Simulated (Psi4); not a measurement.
Excited-state calculation, with input and output: BNH3Cl

System: BNH3Cl, SMILES NBCl.
Method: TDDFT (CAM-B3LYP)/cc-pVDZ, RKS (Psi4 1.11).

The geometry comes from this level: PBE0-D4/def2-TZVP.

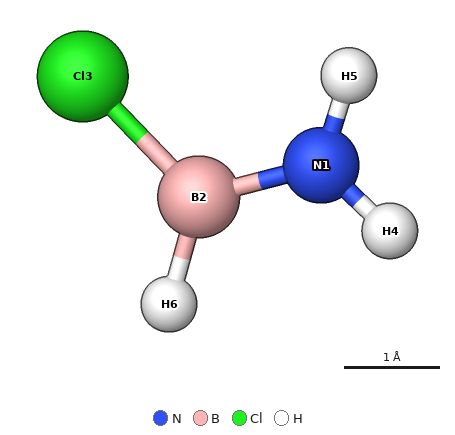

Fig. 1: The input geometry (ball-and-stick view, seen at a tilt; atoms are numbered from 1 in the order of the input). Bond lengths as drawn: B–Cl 1.77 Å, B–H 1.19 Å, B–N 1.38 Å and H–N 1.01 Å.

The input (calc.inp)
```python
memory 1600 mb

molecule {
  0 1
  N     -0.74757565    -0.01473986    -1.24343979
  B      0.69844278    -0.30027748     0.91406053
  Cl     1.00136587     2.24745128     3.05379742
  H     -0.96716183    -1.41597179    -2.50691068
  H     -1.66031337     1.59587371    -1.67845474
  H      1.75517762    -2.23346731     1.37401987
  units bohr
  symmetry c1
}

set globals {
  basis                cc-pVDZ
  puream               true
  scf_type             pk
  dft_radial_points    99
  dft_spherical_points 590
  save_jk              true
}

from psi4.driver.procrouting.response.scf_response import tdscf_excitations
e_tot, wfn = energy('cam-b3lyp', return_wfn=True)
states = tdscf_excitations(wfn, states=4, tda=False)
print_variables()
```

Hardware: 1 thread of Intel Xeon (Granite Rapids), 12 GiB of memory available, shared host.

Launched with:
```bash
psi4 -i calc.inp -o calc.out -n 1
```

Output
```
Psi4 1.11 release

   => Loading Basis Set <=

    Name: CC-PVDZ
    Role: ORBITAL
    Keyword: BASIS

         ---------------------------------------------------------
                                   SCF
                              RKS Reference
                        1 Threads,   1525 MiB Core
         ---------------------------------------------------------

  ==> Geometry <==

    Molecular point group: c1
    Full point group: C1

    Geometry (in Bohr), charge = 0, multiplicity = 1:

       Center              X                  Y                   Z               Mass
    ------------   -----------------  -----------------  -----------------  -----------------
         N           -1.245292509021    -1.173524839805    -2.776748080038    14.003074004430
         B            0.200725920979    -1.459062459805    -0.619247760038    11.009305360000
         CL           0.503649010979     1.088666300195     1.520489129962    34.968852682000
         H           -1.464878689021    -2.574756769805    -4.040218970038     1.007825032230
         H           -2.158030229021     0.437088730195    -3.211763030038     1.007825032230
         H            1.257460760979    -3.392252289805    -0.159288420038     1.007825032230

  Running in c1 symmetry.

  Rotational constants: A =      1.72123  B =      0.18407  C =      0.16629 [cm^-1]
  Rotational constants: A =  51601.11511  B =   5518.26153  C =   4985.14630 [MHz]
  Nuclear repulsion =   85.398153575896458

  Charge       = 0
  Multiplicity = 1
  Electrons    = 32
  Nalpha       = 16
  Nbeta        = 16

  ==> Algorithm <==

  SCF Algorithm Type is PK.
  DIIS enabled.
  MOM disabled.
  Fractional occupation disabled.
  Guess Type is SAD.
  Energy threshold   = 1.00e-06
  Density threshold  = 1.00e-06
  Integral threshold = 1.00e-12

  ==> Primary Basis <==

  Basis Set: CC-PVDZ
    Blend: CC-PVDZ
    Number of shells: 29
    Number of basis functions: 61
    Number of Cartesian functions: 64
    Spherical Harmonics?: true
    Max angular momentum: 2

  ==> DFT Potential <==

   => LibXC <=

    Version 7.1.2

   => Composite Functional: CAM-B3LYP <=

    CAM-B3LYP Hyb-GGA Exchange-Correlation Functional

    Deriv               =              1
    GGA                 =           TRUE
    Meta                =          FALSE

    Exchange Hybrid     =           TRUE
    MP2 Hybrid          =          FALSE

   => Exchange Functionals <=

    0.3500         Becke 88 [omega = 0.3300]
    0.4600   Short-range recipe for B88 functional - erf [omega = 0.3300]

   => Exact (HF) Exchange <=

    0.4600            HF,LR [omega = 0.3300]
    0.1900               HF

   => Correlation Functionals <=

    0.1900   Vosko, Wilk & Nusair (VWN5)
    0.8100   Lee, Yang & Parr

   => LibXC Density Thresholds  <==

    XC_HYB_GGA_XC_CAM_B3LYP:  1.00E-14

   => Molecular Quadrature <=

    Radial Scheme          =       TREUTLER
    Pruning Scheme         =           NONE
    Nuclear Scheme         =       TREUTLER

    Blocking Scheme        =         OCTREE
    BS radius alpha        =              1
    Pruning alpha          =              1
    Radial Points          =             99
    Spherical Points       =            590
    Total Points           =         332044
    Total Blocks           =           2452
    Max Points             =            256
    Max Functions          =             61
    Weights Tolerance      =       1.00E-15

  ==> Integral Setup <==

  Using in-core PK algorithm.
   Calculation information:
      Number of atoms:                   6
      Number of AO shells:              29
      Number of primitives:            109
      Number of atomic orbitals:        64
      Number of basis functions:        61

      Integral cutoff                 1.00e-12
      Number of threads:                 1

  Performing in-core PK
  Using 5366658 doubles for integral storage.
  We computed 94424 shell quartets total.
  Whereas there are 94830 unique shell quartets.

  Computing range-separated integrals for PK
  We computed 94424 wK shell quartets total.
  Whereas there are 94830 wK unique shell quartets.

  ==> DiskJK: Disk-Based J/K Matrices <==

    J tasked:                  Yes
    K tasked:                  Yes
    wK tasked:                 Yes
    Omega:               3.300E-01
    Memory [MiB]:              583
    Schwarz Cutoff:          1E-12

  Cached 100.0% of DFT collocation blocks in 0.548 [GiB].

  Minimum eigenvalue in the overlap matrix is 1.2252954204E-02.
  Reciprocal condition number of the overlap matrix is 2.6103602989E-03.
    Using symmetric orthogonalization.

  ==> Pre-Iterations <==

  SCF Guess: Superposition of Atomic Densities via on-the-fly atomic UHF (no occupation information).

   -------------------------
    Irrep   Nso     Nmo
   -------------------------
     A         61      61
   -------------------------
    Total      61      61
   -------------------------

  ==> Iterations <==

                        Total Energy        Delta E     RMS |[F,P]|

   @RKS iter SAD:  -541.18291431859393   -5.41183e+02   0.00000e+00
   @RKS iter   1:  -541.50532623056904   -3.22412e-01   9.96212e-03 ADIIS/DIIS
   @RKS iter   2:  -541.47822078769877    2.71054e-02   1.07190e-02 ADIIS/DIIS
   @RKS iter   3:  -541.66639014670022   -1.88169e-01   9.24252e-04 ADIIS/DIIS
   @RKS iter   4:  -541.66804889173397   -1.65875e-03   1.99310e-04 ADIIS/DIIS
   @RKS iter   5:  -541.66813313479213   -8.42431e-05   4.37024e-05 DIIS
   @RKS iter   6:  -541.66813727672593   -4.14193e-06   1.44903e-05 DIIS
   @RKS iter   7:  -541.66813778362030   -5.06894e-07   3.66327e-06 DIIS
   @RKS iter   8:  -541.66813782267911   -3.90588e-08   6.88633e-07 DIIS
  Energy and wave function converged.

  ==> Post-Iterations <==

   Electrons on quadrature grid:
      Ntotal   =   31.9999997209 ; deviation = -2.791e-07

    Orbital Energies [Eh]
    ---------------------

    Doubly Occupied:

       1A   -101.590161     2A    -14.414525     3A     -9.510388
       4A     -7.271332     5A     -7.266028     6A     -7.264730
       7A     -6.867513     8A     -0.968844     9A     -0.892859
      10A     -0.606738    11A     -0.595200    12A     -0.493750
      13A     -0.428808    14A     -0.413054    15A     -0.358807
      16A     -0.351378

    Virtual:

      17A      0.064276    18A      0.100586    19A      0.145255
      20A      0.168674    21A      0.217835    22A      0.274298
      23A      0.332641    24A      0.350992    25A      0.373634
      26A      0.495548    27A      0.545099    28A      0.595130
      29A      0.616543    30A      0.628947    31A      0.668571
      32A      0.680393    33A      0.755331    34A      0.769966
      35A      0.785572    36A      0.827682    37A      0.830949
      38A      0.900447    39A      0.934394    40A      0.975182
      41A      1.055978    42A      1.108716    43A      1.112911
      44A      1.230236    45A      1.238083    46A      1.330243
      47A      1.431469    48A      1.616367    49A      1.650078
      50A      1.728048    51A      1.752590    52A      1.856131
      53A      1.970716    54A      2.149508    55A      2.255286
      56A      2.280992    57A      2.362221    58A      2.409049
      59A      2.671497    60A      2.901571    61A      3.072545

    Final Occupation by Irrep:
              A
    DOCC [    16 ]
    NA   [    16 ]
    NB   [    16 ]

  @RKS Final Energy:  -541.66813782267911

   => Energetics <=

    Nuclear Repulsion Energy =             85.3981535758964583
    One-Electron Energy =                -914.6055700162349922
    Two-Electron Energy =                 317.9303111521272172
    DFT Exchange-Correlation Energy =     -30.3910325344678327
    Empirical Dispersion Energy =           0.0000000000000000
    VV10 Nonlocal Energy =                  0.0000000000000000
    Total Energy =                       -541.6681378226791139

Computation Completed

Properties will be evaluated at   0.000000,   0.000000,   0.000000 [a0]

Properties computed using the SCF density matrix

 Multipole Moments:

 ------------------------------------------------------------------------------------
     Multipole            Electronic (a.u.)      Nuclear  (a.u.)        Total (a.u.)
 ------------------------------------------------------------------------------------

 L = 1.  Multiply by 2.5417464519 to convert [e a0] to [Debye]
 Dipole X            :          1.0201487           -1.5168329           -0.4966842
 Dipole Y            :          2.2549482           -2.5325794           -0.2776312
 Dipole Z            :          3.1122800           -4.0964306           -0.9841506
 Magnitude           :                                                    1.1368055

 ------------------------------------------------------------------------------------

	total time  =          7 seconds =       0.12 minutes

******************************************************************************************
**********                               WARNING                                **********
**********       The names of excited state variables changed between 1.5       **********
**********     and 1.6. For a quick solution, remove the symmetry specifier     **********
**********   from the variable name. For full details, see 'Notes on Psivars'   **********
**********                        in the documentation.                         **********
******************************************************************************************

         ---------------------------------------------------------
                         TDSCF excitation energies
         ---------------------------------------------------------

  ==> Options <==

     Residual threshold  : 1.0000e-04
     Initial guess       : denominators
     Reference           : RHF
     Solver type         : RPA (Hamiltonian)

  ==> Requested Excitations <==

      4 singlet states with A symmetry

  ==> Seeking the lowest 4 singlet states with A symmetry

                        Generalized Hamiltonian Solver

  ==> Options <==

    Max number of iterations        = 60
    Eigenvector tolerance           = 1.0000e-04
    Max number of expansion vectors = 800

  => Iterations <=
                              Max[D[value]]     Max[|R|]   # vectors
  HamiltonianSolver iter   1:   3.38567e-01  2.87905e-01     16
  HamiltonianSolver iter   2:   1.33070e-02  9.23139e-02     24
  HamiltonianSolver iter   3:   2.02941e-03  2.53838e-02     32
  HamiltonianSolver iter   4:   1.33144e-04  6.66205e-03     40
  HamiltonianSolver iter   5:   1.00454e-05  1.85245e-03     48
  HamiltonianSolver iter   6:   5.28357e-07  4.14194e-04     54
  HamiltonianSolver iter   7:   2.76844e-08  1.03320e-04     56
  HamiltonianSolver iter   8:   1.05415e-09  8.35371e-05     58      Converged

******************************************************************************************
**********                               WARNING                                **********
**********  Length-gauge rotatory strengths are **NOT** gauge-origin invariant  **********
******************************************************************************************

                                    Excitation Energy         Total Energy        Oscillator Strength             Rotatory Strength
     #   Sym: GS->ES (Trans)        au              eV              au          au (length)    au (velocity)    au (length)    au (velocity)
    ---- -------------------- --------------- --------------- --------------- --------------- --------------- --------------- ---------------
     1        A->A (1 A)       0.27298         7.42819        -541.39516       0.0040          0.0086          0.0000          0.0000
     2        A->A (1 A)       0.29716         8.08609        -541.37098       0.1776          0.1525          0.0001          0.0001
     3        A->A (1 A)       0.30981         8.43026        -541.35833       0.0145          0.0475          0.0000          0.0000
     4        A->A (1 A)       0.33440         9.09942        -541.33374       0.0030          0.0024         -0.0000         -0.0000

Contributing excitations and de-excitations
Only contributions with abs(coeff) > 1.00e-01 will be printed:

Excited State    1 (1 A):   0.27298 au   166.91 nm f = 0.0040
  Sums of squares: Xssq =  1.000501e+00; Yssq =  5.011660e-04; Xssq - Yssq =  1.000000e+00
     15a  ->  17a    -0.994842 (98.971%)

Excited State    2 (1 A):   0.29716 au   153.33 nm f = 0.1776
  Sums of squares: Xssq =  1.007012e+00; Yssq =  7.012136e-03; Xssq - Yssq =  1.000000e+00
     14a  ->  17a    -0.113334 ( 1.284%)
     15a  ->  18a    -0.138083 ( 1.907%)
     16a  ->  17a     0.969998 (94.090%)

Excited State    3 (1 A):   0.30981 au   147.07 nm f = 0.0145
  Sums of squares: Xssq =  1.000693e+00; Yssq =  6.928053e-04; Xssq - Yssq =  1.000000e+00
     14a  ->  18a     0.337564 (11.395%)
     16a  ->  18a     0.938971 (88.167%)

Excited State    4 (1 A):   0.33440 au   136.26 nm f = 0.0030
  Sums of squares: Xssq =  1.000750e+00; Yssq =  7.500346e-04; Xssq - Yssq =  1.000000e+00
     13a  ->  17a    -0.972673 (94.609%)
     16a  ->  19a     0.182498 ( 3.331%)

******************************************************************************************
**********                               WARNING                                **********
**********       The names of excited state variables changed between 1.5       **********
**********     and 1.6. For a quick solution, remove the symmetry specifier     **********
**********   from the variable name. For full details, see 'Notes on Psivars'   **********
**********                        in the documentation.                         **********
******************************************************************************************

  Variable Map:
  ----------------------------------------------------------------------------
  "CURRENT ENERGY"              =>    -541.668137822679
  "CURRENT REFERENCE ENERGY"    =>    -541.668137822679
  "DD SOLVATION ENERGY"         =>       0.000000000000
  "DFT FUNCTIONAL TOTAL ENERGY" =>    -541.668137822679
  "DFT TOTAL ENERGY"            =>    -541.668137822679
  "DFT VV10 ENERGY"             =>       0.000000000000
  "DFT XC ENERGY"               =>     -30.391032534468
  "GRID ELECTRONS ALPHA"        =>      15.999999860464
  "GRID ELECTRONS BETA"         =>      15.999999860464
  "GRID ELECTRONS TOTAL"        =>      31.999999720928
  "NUCLEAR REPULSION ENERGY"    =>      85.398153575896
  "ONE-ELECTRON ENERGY"         =>    -914.605570016235
  "PCM POLARIZATION ENERGY"     =>       0.000000000000
  "PE ENERGY"                   =>       0.000000000000
  "SCF ITERATION ENERGY"        =>    -541.668137822679
  "SCF ITERATIONS"              =>       8.000000000000
  "SCF TOTAL ENERGY"            =>    -541.668137822679
  "TWO-ELECTRON ENERGY"         =>     317.930311152127
  "XC GRID RADIAL POINTS"       =>      99.000000000000
  "XC GRID SPHERICAL POINTS"    =>     590.000000000000
  "XC GRID TOTAL POINTS"        =>  332044.000000000000

  Array Variable Map:
  ----------------------------------------------------------------------------
  "CURRENT DIPOLE"              =>      -0.496684203428 ... -0.984150608670 1 by 3
  "SCF DIPOLE"                  =>      -0.496684203428 ... -0.984150608670 1 by 3
  "SCF TOTAL ENERGIES"          =>    -541.182914318594 ... -541.668137822679 1 by 9

    Psi4 run time: 0:00:24.77
```

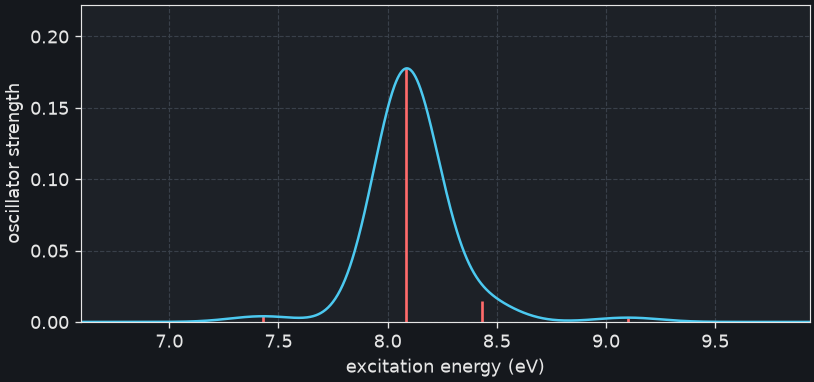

Fig. 2: Computed excitations as sticks (degenerate states added up, dark ones marked on the axis), with a Gaussian envelope of 0.35 eV full width at half maximum, scaled to the tallest. Of the 4 states the lowest lies at 7.43 eV (f = 0.004); the strongest line is at 8.09 eV, or 153 nm (f = 0.178).

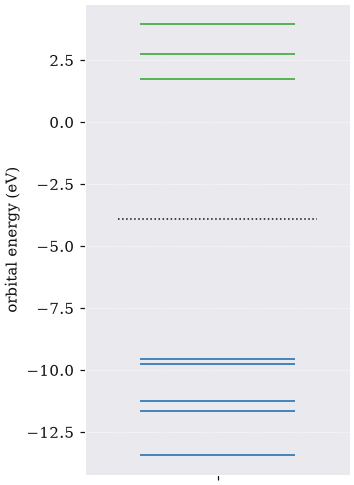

Fig. 3: Orbital energies near the frontier; the dotted line parts filled from empty levels, and levels within 0.02 eV of each other stand side by side. Highest filled −9.56 eV, lowest empty 1.75 eV, 11.31 eV apart.

Key numbers

- outcome: converged
- total energy: −541.668138 hartree
- basis functions: 61
- HOMO: −9.56 eV
- LUMO: 1.75 eV
- dipole moment: 2.89 D
- lowest excitation: 7.43 eV
- wall time: 26 s
- peak memory: 0.93 GiB
